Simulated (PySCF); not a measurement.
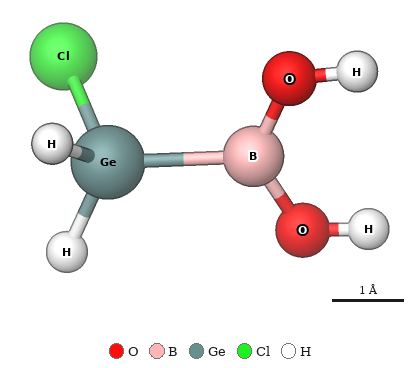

**Figure 1.** The input geometry (ball-and-stick view, seen at a tilt). Sticks mark near contacts. Bond lengths as drawn: B–Ge 2.08 Å, B–O 1.32 to 1.35 Å, Cl–Ge 2.10 Å, Ge–H 1.51 to 1.52 Å and H–O 0.93 to 0.97 Å.

Geometry relaxation of GeBH4ClO2

GeBH4ClO2, SMILES O[B](O)[GeH2][Cl], computed with PBE0-D3(BJ)/def2-SVP geometry optimisation, gas phase (PySCF 2.14.0).

It belongs to a series of runs on one base structure; here: H on Ge replaced by B(OH)2.

**Input file**
```
{"job": {"xc": "PBE0", "basis": "def2-SVP", "d3": "d3bj", "grid": 1, "shake": 0.01, "kind": "geom"}, "charge": 0, "multiplicity": 1}
O     -1.317600     0.214610     1.050560
B     -0.635570    -0.205130    -0.004890
O     -1.054850    -1.115150    -0.907850
Ge     1.277890     0.565500    -0.245070
Cl     2.455680    -0.050930     1.377490
H     -2.217550    -0.109690     1.218760
H     -1.896330    -1.511160    -0.812100
H      2.037780     0.117050    -1.467650
H      1.408350     2.077760    -0.243000
```

The first line tells a small driver script what to run in PySCF; the rest is the geometry in Å.

Machine: 1 CPU thread, shared host.

Run as:
```bash
OMP_NUM_THREADS=1 python <driver script> task.json out
```

**Output**
```
step   0  E = -2713.90057897  max force = 0.029956
step   1  E = -2713.90536381  max force = 0.011683
step   2  E = -2713.90638821  max force = 0.005183
step   3  E = -2713.90654723  max force = 0.002168
step   4  E = -2713.90657612  max force = 0.001432
step   5  E = -2713.90659323  max force = 0.000441
step   6  E = -2713.90658625  max force = 0.000578
step   7  E = -2713.90658056  max force = 0.000733
step   8  E = -2713.90658543  max force = 0.000502
step   9  E = -2713.90659145  max force = 0.000418
optimisation converged
```

**Trajectory as extended XYZ (Å, eV, eV/Å), 10 frames, from step=0 to step=9**
```
9
Properties=species:S:1:pos:R:3:forces:R:3 step=0 energy=-73848.99627
O    -1.3176    0.2146    1.0506   -0.9868   0.5571   1.2822
B    -0.6356   -0.2051   -0.0049    0.5341  -0.3502  -0.7402
O    -1.0549   -1.1152   -0.9079    1.5404   0.4420  -0.6385
Ge    1.2779    0.5655   -0.2451   -0.8854   0.3760  -0.8357
Cl    2.4557   -0.0509    1.3775    0.9043  -0.5616   1.3621
H    -2.2176   -0.1097    1.2188    0.4173  -0.0145  -0.2231
H    -1.8963   -1.5112   -0.8121   -1.5223  -0.6032   0.3205
H     2.0378    0.1171   -1.4676    0.1769  -0.3334  -0.5627
H     1.4083    2.0778   -0.2430   -0.1783   0.4878   0.0354
9
Properties=species:S:1:pos:R:3:forces:R:3 step=1 energy=-73849.12648
O     1.2100    0.7954    1.1176    0.6008   0.0356  -0.3838
B     1.9314    0.4263    0.0202   -0.1626   0.1743   0.3766
O     1.5302   -0.4698   -0.9100   -0.4257  -0.3086  -0.0459
Ge    3.8065    1.2735   -0.2519    0.4016  -0.0797   0.3200
Cl    5.0537    0.5987    1.4799   -0.3717   0.2297  -0.5709
H     0.4003    0.2978    1.2265   -0.4394  -0.1576   0.1165
H     0.6580   -0.8820   -0.7697    0.4386   0.2373  -0.0418
H     4.5374    0.7745   -1.5269   -0.0668   0.0665   0.2048
H     3.8370    2.8242   -0.2201    0.0252  -0.1975   0.0245
9
Properties=species:S:1:pos:R:3:forces:R:3 step=2 energy=-73849.15435
O     1.2227    0.7896    1.1213    0.0411  -0.1327  -0.1501
B     1.9318    0.4164    0.0243   -0.0151   0.1286   0.1306
O     1.5326   -0.4778   -0.9114   -0.1065  -0.0779  -0.0053
Ge    3.8025    1.2708   -0.2556    0.1726  -0.1144   0.2665
Cl    5.0496    0.6098    1.4440   -0.1564   0.0993  -0.2465
H     0.3864    0.3219    1.2412    0.0098   0.0483   0.0188
H     0.6663   -0.8821   -0.7696    0.0567   0.0304   0.0011
H     4.5359    0.7812   -1.5158    0.0051  -0.0019  -0.0159
H     3.8368    2.8086   -0.2129   -0.0071   0.0203   0.0007
9
Properties=species:S:1:pos:R:3:forces:R:3 step=3 energy=-73849.15868
O     1.2268    0.7773    1.1210   -0.0323   0.0221   0.0807
B     1.9374    0.4127    0.0275   -0.0879  -0.0273  -0.0175
O     1.5214   -0.4834   -0.9013    0.1115   0.0058  -0.0815
Ge    3.8080    1.2692   -0.2569    0.0172  -0.0464   0.0782
Cl    5.0615    0.6194    1.4154    0.0007   0.0054  -0.0163
H     0.3785    0.3292    1.2361    0.0767   0.0389  -0.0136
H     0.6567   -0.8793   -0.7453   -0.0555  -0.0216   0.0220
H     4.5376    0.7867   -1.5211   -0.0063  -0.0038  -0.0403
H     3.8367    2.8068   -0.2099   -0.0241   0.0269  -0.0117
9
Properties=species:S:1:pos:R:3:forces:R:3 step=4 energy=-73849.15947
O     1.2383    0.7819    1.1304   -0.0490  -0.0142   0.0150
B     1.9344    0.4081    0.0314    0.0736   0.0033  -0.0702
O     1.5264   -0.4864   -0.9040    0.0170   0.0469   0.0475
Ge    3.8036    1.2638   -0.2565   -0.0155   0.0081  -0.0285
Cl    5.0674    0.6205    1.4025    0.0524  -0.0193   0.0467
H     0.3852    0.3484    1.2536   -0.0013  -0.0060   0.0047
H     0.6629   -0.8866   -0.7508   -0.0604  -0.0312   0.0101
H     4.5242    0.7855   -1.5295   -0.0066   0.0059  -0.0160
H     3.8222    2.8033   -0.2117   -0.0101   0.0065  -0.0091
9
Properties=species:S:1:pos:R:3:forces:R:3 step=5 energy=-73849.15993
O     1.2383    0.7810    1.1325   -0.0083   0.0025   0.0101
B     1.9361    0.4083    0.0332    0.0190  -0.0063  -0.0227
O     1.5221   -0.4866   -0.8985   -0.0029   0.0109   0.0174
Ge    3.8055    1.2636   -0.2589   -0.0035  -0.0017  -0.0063
Cl    5.0793    0.6220    1.3974    0.0166  -0.0022  -0.0011
H     0.3863    0.3452    1.2542   -0.0028  -0.0049   0.0041
H     0.6576   -0.8855   -0.7410   -0.0080  -0.0024   0.0041
H     4.5197    0.7870   -1.5366   -0.0054   0.0035  -0.0042
H     3.8197    2.8035   -0.2168   -0.0046   0.0007  -0.0015
9
Properties=species:S:1:pos:R:3:forces:R:3 step=6 energy=-73849.15974
O     1.2449    0.7805    1.1426    0.0220   0.0176   0.0064
B     1.9385    0.4060    0.0404   -0.0188  -0.0118   0.0185
O     1.5141   -0.4896   -0.8856   -0.0169  -0.0166  -0.0035
Ge    3.8057    1.2618   -0.2671   -0.0084   0.0028  -0.0112
Cl    5.1060    0.6267    1.3719   -0.0040   0.0020  -0.0246
H     0.3920    0.3473    1.2661   -0.0036  -0.0072   0.0053
H     0.6493   -0.8860   -0.7191    0.0297   0.0172  -0.0020
H     4.5037    0.7896   -1.5557   -0.0032   0.0007   0.0043
H     3.8103    2.8022   -0.2280    0.0031  -0.0047   0.0067
9
Properties=species:S:1:pos:R:3:forces:R:3 step=7 energy=-73849.15959
O     1.2511    0.7814    1.1514    0.0272   0.0152  -0.0006
B     1.9392    0.4049    0.0460   -0.0270  -0.0078   0.0377
O     1.5087   -0.4917   -0.8759   -0.0160  -0.0232  -0.0109
Ge    3.8040    1.2610   -0.2751   -0.0072   0.0070  -0.0126
Cl    5.1231    0.6291    1.3498   -0.0116  -0.0001  -0.0285
H     0.3982    0.3490    1.2787    0.0008  -0.0049   0.0067
H     0.6446   -0.8872   -0.7035    0.0318   0.0181  -0.0025
H     4.4910    0.7904   -1.5699   -0.0038   0.0008   0.0025
H     3.8047    2.8016   -0.2361    0.0059  -0.0050   0.0082
9
Properties=species:S:1:pos:R:3:forces:R:3 step=8 energy=-73849.15972
O     1.2525    0.7825    1.1527    0.0130   0.0015  -0.0086
B     1.9385    0.4047    0.0466   -0.0020   0.0008   0.0258
O     1.5096   -0.4919   -0.8762   -0.0114  -0.0096   0.0042
Ge    3.8028    1.2609   -0.2757   -0.0079   0.0085  -0.0150
Cl    5.1220    0.6285    1.3484   -0.0061  -0.0020  -0.0228
H     0.3995    0.3507    1.2817    0.0003  -0.0043   0.0083
H     0.6461   -0.8882   -0.7048    0.0112   0.0074   0.0002
H     4.4894    0.7901   -1.5706   -0.0030   0.0008   0.0002
H     3.8042    2.8013   -0.2366    0.0059  -0.0031   0.0076
9
Properties=species:S:1:pos:R:3:forces:R:3 step=9 energy=-73849.15988
O     1.2568    0.7840    1.1578   -0.0077  -0.0039   0.0018
B     1.9381    0.4051    0.0497    0.0106   0.0028   0.0007
O     1.5076   -0.4929   -0.8712    0.0148   0.0079   0.0068
Ge    3.8001    1.2621   -0.2818   -0.0089   0.0083  -0.0158
Cl    5.1238    0.6262    1.3356    0.0080  -0.0081  -0.0065
H     0.4044    0.3518    1.2912    0.0082  -0.0009   0.0084
H     0.6459   -0.8902   -0.6973   -0.0215  -0.0087   0.0078
H     4.4826    0.7903   -1.5782   -0.0053   0.0020  -0.0077
H     3.8053    2.8022   -0.2404    0.0018   0.0006   0.0045
```

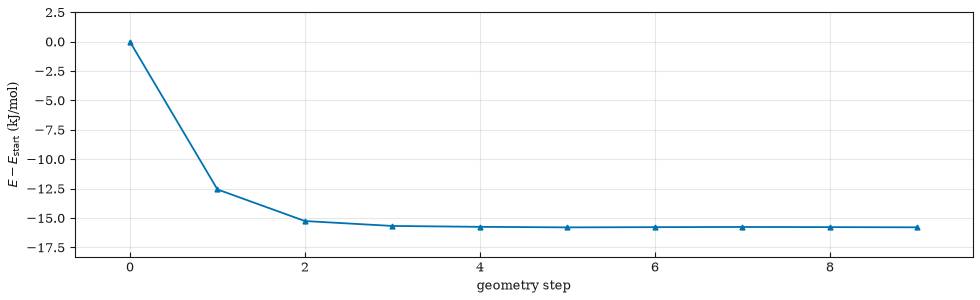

**Figure 2.** Progress of the relaxation, step by step (steps are counted from 0).

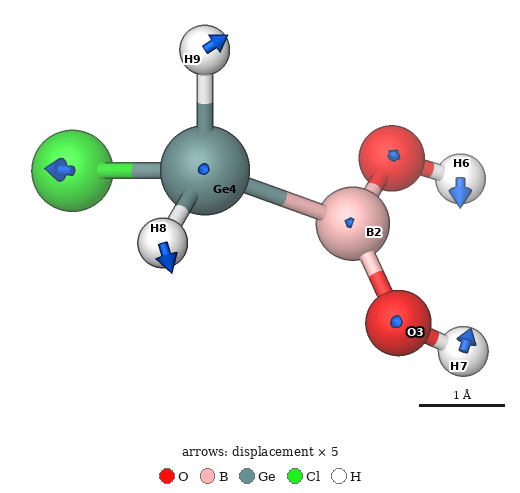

**Figure 3.** The starting structure with the displacements as blue arrows, magnified 5 times (ball-and-stick view, seen at a tilt). The two geometries are laid on each other by the best rigid fit. After 9 geometry steps the energy has fallen by 15.8 kJ/mol. Largest force component: 1.5 eV/Å at the start, 0.021 eV/Å at the end. Cl5 moves most after the best rigid fit: 0.084 Å. By element the largest moves are Cl 0.084 Å, H 0.078 Å, O 0.029 Å, Ge 0.022 Å, B 0.021 Å. Among the contacts that change: Ge4–Cl5 2.098 → 2.185 Å, Ge4–H8 1.508 → 1.539 Å, O1–B2 1.325 → 1.355 Å, O3–H7 0.935 → 0.965 Å. Among the angles that change: B2–O1–H6 120.6° → 115.6°, H8–Ge4–H9 104.7° → 109.1°, B2–O3–H7 119.8° → 115.7°. (Atoms are counted from 1 in the order of the input.)

**Results in brief**

```tsv
quantity	value
outcome	converged
total energy	−2713.906591 hartree
dipole moment	5.13 D
point group	C1
wall time	48 s
peak memory	0.45 GiB
```

Hardware: one thread of Arm Neoverse V1. The machine was shared with other jobs.
